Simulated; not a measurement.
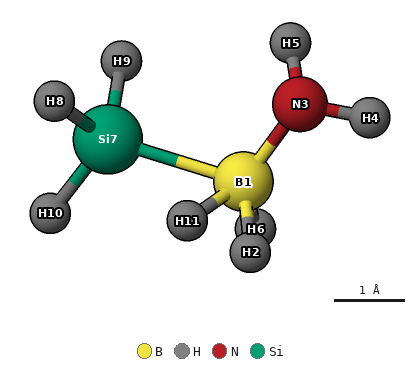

**Figure 1.** The starting structure (ball-and-stick view, seen at a tilt; atoms are numbered from 1 in the order of the input). Bond lengths as drawn: B–H 1.22 to 1.31 Å, B–N 1.49 Å, B–Si 2.08 Å, H–N 1.02 Å and H–Si 1.50 Å.

**Molecular dynamics of BSiNH8 (part 1 of 4)**

- system: BSiNH8
- method: RKS PBE-D4/6-31G*

It belongs to a series of runs on one base structure; here: dynamics from the highest image of the converged band. Figures and captions count atoms from 1; the log counts them from 0 in places.

**Input**
```yaml
crystal:
  periodic: [false, false, false]
  atoms:
    - { symbol: B, position_ang: [0.185704, 0.310415, 0.08198] }
    - { symbol: H, position_ang: [-0.218534, -0.581821, 0.951278] }
    - { symbol: "N", position_ang: [1.582517, -0.02428, -0.307782] }
    - { symbol: H, position_ang: [1.651224, -0.893565, -0.843352] }
    - { symbol: H, position_ang: [2.025207, 0.704168, -0.872447] }
    - { symbol: H, position_ang: [-0.847752, 0.257551, -0.564553] }
    - { symbol: Si, position_ang: [0.036297, 2.276847, 0.745917] }
    - { symbol: H, position_ang: [0.907, 2.66613, 1.90707] }
    - { symbol: H, position_ang: [0.516736, 3.055986, -0.447047] }
    - { symbol: H, position_ang: [-1.373582, 2.684633, 1.058556] }
    - { symbol: H, position_ang: [-0.040318, 0.332236, 1.360179] }
basis:
  gaussian: { orbitals: "6-31G*" }
hamiltonian:
  xc: pbe
  dispersion: d4
md:
  timestep: 0.5
  n_steps: 200
  ensemble: nve
  temperature: 300.0
  initial_velocities: maxwell_boltzmann
  seed: 9892
```

Run as:
```bash
dft run input.yaml --threads 1 --pin off --max-ram 2048MiB --backend cpu --events-out ev --progress --plain --runs-dir out
```

**Output**
```
Engine: dft, aarch64-unknown-linux-gnu
Functional definition: PBE
  parameter kappa = 0.804
  parameter beta = 0.06672455060314922
  exchange = pbe_x(kappa = kappa, mu = beta*pi^2/3)
  correlation = pbe_c(beta = beta)
895 factors; their error is unknown
mean field evaluation 1: about -10157.1509 eV, gradient 5.9e1 eV
mean field evaluation 2: about -10100.0054 eV, gradient 1.2e2 eV
mean field evaluation 4: about -10164.4719 eV, gradient 1.1e1 eV
mean field evaluation 8: about -10164.8124 eV, gradient 1.9e-1 eV
mean field evaluation 16: about -10164.7499 eV, gradient 1.7e-4 eV
mean field -10164.74993455 eV, -373.5476701798 hartree, gradient 2.6e-5 eV, S^2 0.000000; 0 other end points of the search recorded, 0 dependent functions left out
the calculation of the forces begins
reference -10164.74996661 eV, -373.5476713578 hartree; 17, 17 occupied and 48, 48 virtual orbitals, 895 factors
md step     0: t =     0.00 fs  T =   300.0 K  F+E_penalty+E_count = -10164.92661725 eV  E_kin = 0.349002 eV  conserved = -10164.57761525 eV  (27 SCF iters)
these checks for a lower state are left out or cut short: starts, cluster_reference, orbital_swaps, neighbouring_geometries, increment
895 factors; their error is unknown
mean field -10164.74344208 eV, -373.5474315858 hartree, gradient 9.2e-6 eV, S^2 0.000000; 0 other end points of the search recorded, 0 dependent functions left out
the calculation of the forces begins
reference -10164.74347414 eV, -373.5474327642 hartree; 17, 17 occupied and 48, 48 virtual orbitals, 895 factors
md step     1: t =     0.50 fs  T =   294.5 K  F+E_penalty+E_count = -10164.92013698 eV  E_kin = 0.342627 eV  conserved = -10164.57750962 eV  (28 SCF iters, 3 dispersion substeps)
[... from here on the SCF iterations and repeated set-up lines of each step are left out, up to the last step ...]
md step     2: t =     1.00 fs  T =   278.9 K  F+E_penalty+E_count = -10164.90173316 eV  E_kin = 0.324436 eV  conserved = -10164.57729737 eV  (28 SCF iters, 3 dispersion substeps)
md step     3: t =     1.50 fs  T =   255.8 K  F+E_penalty+E_count = -10164.87461411 eV  E_kin = 0.297592 eV  conserved = -10164.57702226 eV  (29 SCF iters, 3 dispersion substeps)
md step     4: t =     2.00 fs  T =   228.9 K  F+E_penalty+E_count = -10164.84301721 eV  E_kin = 0.266283 eV  conserved = -10164.57673417 eV  (29 SCF iters, 3 dispersion substeps)
md step     5: t =     2.50 fs  T =   201.9 K  F+E_penalty+E_count = -10164.81141600 eV  E_kin = 0.234935 eV  conserved = -10164.57648059 eV  (28 SCF iters, 3 dispersion substeps)
md step     6: t =     3.00 fs  T =   178.3 K  F+E_penalty+E_count = -10164.78376709 eV  E_kin = 0.207470 eV  conserved = -10164.57629687 eV  (29 SCF iters, 3 dispersion substeps)
md step     7: t =     3.50 fs  T =   160.5 K  F+E_penalty+E_count = -10164.76294040 eV  E_kin = 0.186739 eV  conserved = -10164.57620162 eV  (28 SCF iters, 3 dispersion substeps)
md step     8: t =     4.00 fs  T =   149.8 K  F+E_penalty+E_count = -10164.75041934 eV  E_kin = 0.174223 eV  conserved = -10164.57619595 eV  (28 SCF iters, 3 dispersion substeps)
md step     9: t =     4.50 fs  T =   146.1 K  F+E_penalty+E_count = -10164.74628577 eV  E_kin = 0.170017 eV  conserved = -10164.57626895 eV  (28 SCF iters, 3 dispersion substeps)
md step    10: t =     5.00 fs  T =   148.7 K  F+E_penalty+E_count = -10164.74941813 eV  E_kin = 0.173015 eV  conserved = -10164.57640313 eV  (28 SCF iters, 3 dispersion substeps)
md step    11: t =     5.50 fs  T =   155.8 K  F+E_penalty+E_count = -10164.75778646 eV  E_kin = 0.181205 eV  conserved = -10164.57658178 eV  (28 SCF iters, 3 dispersion substeps)
md step    12: t =     6.00 fs  T =   165.0 K  F+E_penalty+E_count = -10164.76872033 eV  E_kin = 0.191932 eV  conserved = -10164.57678876 eV  (28 SCF iters, 3 dispersion substeps)
md step    13: t =     6.50 fs  T =   173.8 K  F+E_penalty+E_count = -10164.77914890 eV  E_kin = 0.202148 eV  conserved = -10164.57700076 eV  (28 SCF iters, 3 dispersion substeps)
md step    14: t =     7.00 fs  T =   179.5 K  F+E_penalty+E_count = -10164.78597862 eV  E_kin = 0.208800 eV  conserved = -10164.57717823 eV  (28 SCF iters, 3 dispersion substeps)
md step    15: t =     7.50 fs  T =   180.1 K  F+E_penalty+E_count = -10164.78674174 eV  E_kin = 0.209473 eV  conserved = -10164.57726842 eV  (28 SCF iters, 3 dispersion substeps)
md step    16: t =     8.00 fs  T =   174.7 K  F+E_penalty+E_count = -10164.78040665 eV  E_kin = 0.203182 eV  conserved = -10164.57722475 eV  (28 SCF iters, 3 dispersion substeps)
md step    17: t =     8.50 fs  T =   164.2 K  F+E_penalty+E_count = -10164.76801684 eV  E_kin = 0.190973 eV  conserved = -10164.57704358 eV  (28 SCF iters, 3 dispersion substeps)
md step    18: t =     9.00 fs  T =   151.2 K  F+E_penalty+E_count = -10164.75264189 eV  E_kin = 0.175848 eV  conserved = -10164.57679420 eV  (28 SCF iters, 3 dispersion substeps)
md step    19: t =     9.50 fs  T =   139.0 K  F+E_penalty+E_count = -10164.73827224 eV  E_kin = 0.161676 eV  conserved = -10164.57659650 eV  (26 SCF iters, 3 dispersion substeps)
md step    20: t =    10.00 fs  T =   130.2 K  F+E_penalty+E_count = -10164.72803478 eV  E_kin = 0.151495 eV  conserved = -10164.57653985 eV  (29 SCF iters, 3 dispersion substeps)
md step    21: t =    10.50 fs  T =   125.7 K  F+E_penalty+E_count = -10164.72289374 eV  E_kin = 0.146279 eV  conserved = -10164.57661508 eV  (28 SCF iters, 3 dispersion substeps)
md step    22: t =    11.00 fs  T =   124.7 K  F+E_penalty+E_count = -10164.72178583 eV  E_kin = 0.145052 eV  conserved = -10164.57673412 eV  (28 SCF iters, 3 dispersion substeps)
md step    23: t =    11.50 fs  T =   125.6 K  F+E_penalty+E_count = -10164.72291417 eV  E_kin = 0.146100 eV  conserved = -10164.57681372 eV  (28 SCF iters, 3 dispersion substeps)
md step    24: t =    12.00 fs  T =   127.4 K  F+E_penalty+E_count = -10164.72499883 eV  E_kin = 0.148169 eV  conserved = -10164.57683019 eV  (28 SCF iters, 3 dispersion substeps)
md step    25: t =    12.50 fs  T =   129.6 K  F+E_penalty+E_count = -10164.72761645 eV  E_kin = 0.150810 eV  conserved = -10164.57680676 eV  (28 SCF iters, 3 dispersion substeps)
md step    26: t =    13.00 fs  T =   132.5 K  F+E_penalty+E_count = -10164.73094875 eV  E_kin = 0.154173 eV  conserved = -10164.57677548 eV  (28 SCF iters, 3 dispersion substeps)
md step    27: t =    13.50 fs  T =   136.4 K  F+E_penalty+E_count = -10164.73545758 eV  E_kin = 0.158695 eV  conserved = -10164.57676238 eV  (28 SCF iters, 3 dispersion substeps)
md step    28: t =    14.00 fs  T =   141.4 K  F+E_penalty+E_count = -10164.74123471 eV  E_kin = 0.164480 eV  conserved = -10164.57675462 eV  (28 SCF iters, 3 dispersion substeps)
md step    29: t =    14.50 fs  T =   147.3 K  F+E_penalty+E_count = -10164.74805807 eV  E_kin = 0.171340 eV  conserved = -10164.57671846 eV  (28 SCF iters, 3 dispersion substeps)
md step    30: t =    15.00 fs  T =   154.3 K  F+E_penalty+E_count = -10164.75621312 eV  E_kin = 0.179555 eV  conserved = -10164.57665767 eV  (28 SCF iters, 3 dispersion substeps)
md step    31: t =    15.50 fs  T =   163.2 K  F+E_penalty+E_count = -10164.76650578 eV  E_kin = 0.189903 eV  conserved = -10164.57660304 eV  (28 SCF iters, 3 dispersion substeps)
md step    32: t =    16.00 fs  T =   174.6 K  F+E_penalty+E_count = -10164.77969471 eV  E_kin = 0.203110 eV  conserved = -10164.57658442 eV  (28 SCF iters, 3 dispersion substeps)
md step    33: t =    16.50 fs  T =   188.7 K  F+E_penalty+E_count = -10164.79617480 eV  E_kin = 0.219544 eV  conserved = -10164.57663098 eV  (28 SCF iters, 3 dispersion substeps)
md step    34: t =    17.00 fs  T =   205.3 K  F+E_penalty+E_count = -10164.81566015 eV  E_kin = 0.238876 eV  conserved = -10164.57678371 eV  (28 SCF iters, 3 dispersion substeps)
md step    35: t =    17.50 fs  T =   222.7 K  F+E_penalty+E_count = -10164.83611014 eV  E_kin = 0.259068 eV  conserved = -10164.57704170 eV  (28 SCF iters, 3 dispersion substeps)
md step    36: t =    18.00 fs  T =   237.5 K  F+E_penalty+E_count = -10164.85357842 eV  E_kin = 0.276287 eV  conserved = -10164.57729140 eV  (28 SCF iters, 3 dispersion substeps)
md step    37: t =    18.50 fs  T =   246.8 K  F+E_penalty+E_count = -10164.86441880 eV  E_kin = 0.287072 eV  conserved = -10164.57734636 eV  (28 SCF iters, 3 dispersion substeps)
md step    38: t =    19.00 fs  T =   250.3 K  F+E_penalty+E_count = -10164.86826576 eV  E_kin = 0.291205 eV  conserved = -10164.57706030 eV  (27 SCF iters, 3 dispersion substeps)
md step    39: t =    19.50 fs  T =   252.2 K  F+E_penalty+E_count = -10164.86991852 eV  E_kin = 0.293412 eV  conserved = -10164.57650681 eV  (28 SCF iters, 3 dispersion substeps)
md step    40: t =    20.00 fs  T =   259.4 K  F+E_penalty+E_count = -10164.87787155 eV  E_kin = 0.301818 eV  conserved = -10164.57605375 eV  (28 SCF iters, 3 dispersion substeps)
md step    41: t =    20.50 fs  T =   277.4 K  F+E_penalty+E_count = -10164.89881309 eV  E_kin = 0.322724 eV  conserved = -10164.57608942 eV  (28 SCF iters, 3 dispersion substeps)
md step    42: t =    21.00 fs  T =   305.6 K  F+E_penalty+E_count = -10164.93212237 eV  E_kin = 0.355516 eV  conserved = -10164.57660675 eV  (28 SCF iters, 3 dispersion substeps)
md step    43: t =    21.50 fs  T =   337.7 K  F+E_penalty+E_count = -10164.97002155 eV  E_kin = 0.392813 eV  conserved = -10164.57720846 eV  (28 SCF iters, 3 dispersion substeps)
md step    44: t =    22.00 fs  T =   366.0 K  F+E_penalty+E_count = -10165.00331271 eV  E_kin = 0.425790 eV  conserved = -10164.57752299 eV  (28 SCF iters, 3 dispersion substeps)
md step    45: t =    22.50 fs  T =   386.4 K  F+E_penalty+E_count = -10165.02700288 eV  E_kin = 0.449529 eV  conserved = -10164.57747356 eV  (28 SCF iters, 3 dispersion substeps)
md step    46: t =    23.00 fs  T =   399.4 K  F+E_penalty+E_count = -10165.04179931 eV  E_kin = 0.464595 eV  conserved = -10164.57720473 eV  (28 SCF iters, 3 dispersion substeps)
md step    47: t =    23.50 fs  T =   408.4 K  F+E_penalty+E_count = -10165.05201916 eV  E_kin = 0.475114 eV  conserved = -10164.57690512 eV  (28 SCF iters, 3 dispersion substeps)
md step    48: t =    24.00 fs  T =   417.5 K  F+E_penalty+E_count = -10165.06232242 eV  E_kin = 0.485649 eV  conserved = -10164.57667325 eV  (28 SCF iters, 3 dispersion substeps)
md step    49: t =    24.50 fs  T =   429.4 K  F+E_penalty+E_count = -10165.07599458 eV  E_kin = 0.499488 eV  conserved = -10164.57650637 eV  (28 SCF iters, 3 dispersion substeps)
md step    50: t =    25.00 fs  T =   446.1 K  F+E_penalty+E_count = -10165.09542618 eV  E_kin = 0.519024 eV  conserved = -10164.57640223 eV  (28 SCF iters, 3 dispersion substeps)
md step    51: t =    25.50 fs  T =   469.4 K  F+E_penalty+E_count = -10165.12252382 eV  E_kin = 0.546127 eV  conserved = -10164.57639670 eV  (28 SCF iters, 3 dispersion substeps)
md step    52: t =    26.00 fs  T =   499.9 K  F+E_penalty+E_count = -10165.15808485 eV  E_kin = 0.581514 eV  conserved = -10164.57657038 eV  (28 SCF iters, 3 dispersion substeps)
md step    53: t =    26.50 fs  T =   535.6 K  F+E_penalty+E_count = -10165.20002332 eV  E_kin = 0.623054 eV  conserved = -10164.57696958 eV  (28 SCF iters, 3 dispersion substeps)
md step    54: t =    27.00 fs  T =   571.6 K  F+E_penalty+E_count = -10165.24239882 eV  E_kin = 0.664951 eV  conserved = -10164.57744823 eV  (28 SCF iters, 3 dispersion substeps)
md step    55: t =    27.50 fs  T =   602.2 K  F+E_penalty+E_count = -10165.27824626 eV  E_kin = 0.700583 eV  conserved = -10164.57766320 eV  (26 SCF iters, 3 dispersion substeps)
md step    56: t =    28.00 fs  T =   625.7 K  F+E_penalty+E_count = -10165.30516992 eV  E_kin = 0.727895 eV  conserved = -10164.57727514 eV  (26 SCF iters, 3 dispersion substeps)
md step    57: t =    28.50 fs  T =   647.7 K  F+E_penalty+E_count = -10165.32992760 eV  E_kin = 0.753532 eV  conserved = -10164.57639597 eV  (27 SCF iters, 3 dispersion substeps)
md step    58: t =    29.00 fs  T =   679.2 K  F+E_penalty+E_count = -10165.36594950 eV  E_kin = 0.790130 eV  conserved = -10164.57581979 eV  (25 SCF iters, 3 dispersion substeps)
md step    59: t =    29.50 fs  T =   726.6 K  F+E_penalty+E_count = -10165.42160314 eV  E_kin = 0.845322 eV  conserved = -10164.57628086 eV  (26 SCF iters, 3 dispersion substeps)
md step    60: t =    30.00 fs  T =   784.4 K  F+E_penalty+E_count = -10165.48999566 eV  E_kin = 0.912523 eV  conserved = -10164.57747251 eV  (26 SCF iters, 3 dispersion substeps)
md step    61: t =    30.50 fs  T =   838.0 K  F+E_penalty+E_count = -10165.55333439 eV  E_kin = 0.974908 eV  conserved = -10164.57842600 eV  (26 SCF iters, 3 dispersion substeps)
md step    62: t =    31.00 fs  T =   875.3 K  F+E_penalty+E_count = -10165.59682834 eV  E_kin = 1.018217 eV  conserved = -10164.57861183 eV  (26 SCF iters, 3 dispersion substeps)
md step    63: t =    31.50 fs  T =   893.0 K  F+E_penalty+E_count = -10165.61703252 eV  E_kin = 1.038844 eV  conserved = -10164.57818889 eV  (26 SCF iters, 3 dispersion substeps)
md step    64: t =    32.00 fs  T =   896.2 K  F+E_penalty+E_count = -10165.62015438 eV  E_kin = 1.042591 eV  conserved = -10164.57756383 eV  (26 SCF iters, 3 dispersion substeps)
md step    65: t =    32.50 fs  T =   893.0 K  F+E_penalty+E_count = -10165.61592700 eV  E_kin = 1.038886 eV  conserved = -10164.57704105 eV  (26 SCF iters, 3 dispersion substeps)
md step    66: t =    33.00 fs  T =   890.4 K  F+E_penalty+E_count = -10165.61257068 eV  E_kin = 1.035825 eV  conserved = -10164.57674546 eV  (27 SCF iters, 3 dispersion substeps)
md step    67: t =    33.50 fs  T =   892.3 K  F+E_penalty+E_count = -10165.61481238 eV  E_kin = 1.038101 eV  conserved = -10164.57671124 eV  (27 SCF iters, 3 dispersion substeps)
md step    68: t =    34.00 fs  T =   899.6 K  F+E_penalty+E_count = -10165.62352432 eV  E_kin = 1.046558 eV  conserved = -10164.57696619 eV  (27 SCF iters, 3 dispersion substeps)
md step    69: t =    34.50 fs  T =   909.2 K  F+E_penalty+E_count = -10165.63512419 eV  E_kin = 1.057651 eV  conserved = -10164.57747330 eV  (27 SCF iters, 3 dispersion substeps)
md step    70: t =    35.00 fs  T =   914.6 K  F+E_penalty+E_count = -10165.64204145 eV  E_kin = 1.064036 eV  conserved = -10164.57800500 eV  (27 SCF iters, 3 dispersion substeps)
md step    71: t =    35.50 fs  T =   909.8 K  F+E_penalty+E_count = -10165.63659057 eV  E_kin = 1.058457 eV  conserved = -10164.57813389 eV  (27 SCF iters, 3 dispersion substeps)
md step    72: t =    36.00 fs  T =   894.1 K  F+E_penalty+E_count = -10165.61765272 eV  E_kin = 1.040152 eV  conserved = -10164.57750076 eV  (27 SCF iters, 3 dispersion substeps)
md step    73: t =    36.50 fs  T =   876.0 K  F+E_penalty+E_count = -10165.59545139 eV  E_kin = 1.019077 eV  conserved = -10164.57637426 eV  (26 SCF iters, 3 dispersion substeps)
md step    74: t =    37.00 fs  T =   869.0 K  F+E_penalty+E_count = -10165.58674746 eV  E_kin = 1.010964 eV  conserved = -10164.57578370 eV  (26 SCF iters, 3 dispersion substeps)
md step    75: t =    37.50 fs  T =   879.7 K  F+E_penalty+E_count = -10165.59987865 eV  E_kin = 1.023441 eV  conserved = -10164.57643776 eV  (27 SCF iters, 3 dispersion substeps)
md step    76: t =    38.00 fs  T =   900.2 K  F+E_penalty+E_count = -10165.62498008 eV  E_kin = 1.047244 eV  conserved = -10164.57773579 eV  (27 SCF iters, 3 dispersion substeps)
md step    77: t =    38.50 fs  T =   914.5 K  F+E_penalty+E_count = -10165.64238644 eV  E_kin = 1.063820 eV  conserved = -10164.57856604 eV  (28 SCF iters, 3 dispersion substeps)
md step    78: t =    39.00 fs  T =   911.4 K  F+E_penalty+E_count = -10165.63873062 eV  E_kin = 1.060216 eV  conserved = -10164.57851417 eV  (27 SCF iters, 3 dispersion substeps)
md step    79: t =    39.50 fs  T =   890.5 K  F+E_penalty+E_count = -10165.61385811 eV  E_kin = 1.035975 eV  conserved = -10164.57788343 eV  (27 SCF iters, 3 dispersion substeps)
md step    80: t =    40.00 fs  T =   859.5 K  F+E_penalty+E_count = -10165.57698301 eV  E_kin = 0.999853 eV  conserved = -10164.57713023 eV  (28 SCF iters, 3 dispersion substeps)
md step    81: t =    40.50 fs  T =   827.9 K  F+E_penalty+E_count = -10165.53967330 eV  E_kin = 0.963127 eV  conserved = -10164.57654668 eV  (28 SCF iters, 3 dispersion substeps)
md step    82: t =    41.00 fs  T =   803.5 K  F+E_penalty+E_count = -10165.51098233 eV  E_kin = 0.934738 eV  conserved = -10164.57624432 eV  (29 SCF iters, 3 dispersion substeps)
md step    83: t =    41.50 fs  T =   790.3 K  F+E_penalty+E_count = -10165.49565731 eV  E_kin = 0.919392 eV  conserved = -10164.57626534 eV  (28 SCF iters, 3 dispersion substeps)
md step    84: t =    42.00 fs  T =   788.1 K  F+E_penalty+E_count = -10165.49350200 eV  E_kin = 0.916876 eV  conserved = -10164.57662597 eV  (29 SCF iters, 3 dispersion substeps)
md step    85: t =    42.50 fs  T =   792.4 K  F+E_penalty+E_count = -10165.49900098 eV  E_kin = 0.921781 eV  conserved = -10164.57722014 eV  (28 SCF iters, 3 dispersion substeps)
md step    86: t =    43.00 fs  T =   795.5 K  F+E_penalty+E_count = -10165.50314634 eV  E_kin = 0.925431 eV  conserved = -10164.57771538 eV  (28 SCF iters, 3 dispersion substeps)
md step    87: t =    43.50 fs  T =   791.9 K  F+E_penalty+E_count = -10165.49891629 eV  E_kin = 0.921280 eV  conserved = -10164.57763621 eV  (28 SCF iters, 3 dispersion substeps)
md step    88: t =    44.00 fs  T =   783.5 K  F+E_penalty+E_count = -10165.48829943 eV  E_kin = 0.911497 eV  conserved = -10164.57680230 eV  (27 SCF iters, 3 dispersion substeps)
md step    89: t =    44.50 fs  T =   780.7 K  F+E_penalty+E_count = -10165.48412219 eV  E_kin = 0.908257 eV  conserved = -10164.57586542 eV  (28 SCF iters, 3 dispersion substeps)
md step    90: t =    45.00 fs  T =   794.3 K  F+E_penalty+E_count = -10165.49995481 eV  E_kin = 0.924050 eV  conserved = -10164.57590433 eV  (29 SCF iters, 3 dispersion substeps)
md step    91: t =    45.50 fs  T =   823.4 K  F+E_penalty+E_count = -10165.53490146 eV  E_kin = 0.957853 eV  conserved = -10164.57704827 eV  (28 SCF iters, 3 dispersion substeps)
md step    92: t =    46.00 fs  T =   854.1 K  F+E_penalty+E_count = -10165.57189808 eV  E_kin = 0.993649 eV  conserved = -10164.57824922 eV  (29 SCF iters, 3 dispersion substeps)
md step    93: t =    46.50 fs  T =   871.5 K  F+E_penalty+E_count = -10165.59246097 eV  E_kin = 1.013842 eV  conserved = -10164.57861870 eV  (29 SCF iters, 3 dispersion substeps)
md step    94: t =    47.00 fs  T =   869.8 K  F+E_penalty+E_count = -10165.59003905 eV  E_kin = 1.011881 eV  conserved = -10164.57815779 eV  (28 SCF iters, 3 dispersion substeps)
md step    95: t =    47.50 fs  T =   854.1 K  F+E_penalty+E_count = -10165.57091362 eV  E_kin = 0.993574 eV  conserved = -10164.57734010 eV  (29 SCF iters, 3 dispersion substeps)
md step    96: t =    48.00 fs  T =   834.5 K  F+E_penalty+E_count = -10165.54742247 eV  E_kin = 0.970828 eV  conserved = -10164.57659449 eV  (29 SCF iters, 3 dispersion substeps)
md step    97: t =    48.50 fs  T =   820.9 K  F+E_penalty+E_count = -10165.53112165 eV  E_kin = 0.954977 eV  conserved = -10164.57614428 eV  (28 SCF iters, 3 dispersion substeps)
md step    98: t =    49.00 fs  T =   819.2 K  F+E_penalty+E_count = -10165.52903379 eV  E_kin = 0.952964 eV  conserved = -10164.57607023 eV  (29 SCF iters, 3 dispersion substeps)
md step    99: t =    49.50 fs  T =   830.3 K  F+E_penalty+E_count = -10165.54236494 eV  E_kin = 0.965976 eV  conserved = -10164.57638916 eV  (28 SCF iters, 3 dispersion substeps)
```

The PBE-D4/6-31G* dynamics run behind this (11 atoms in its input) needed 6.7 min of wall time on one thread of Arm Neoverse V1, with a peak memory of 0.12 GiB. The host was shared, and the program was a development build.
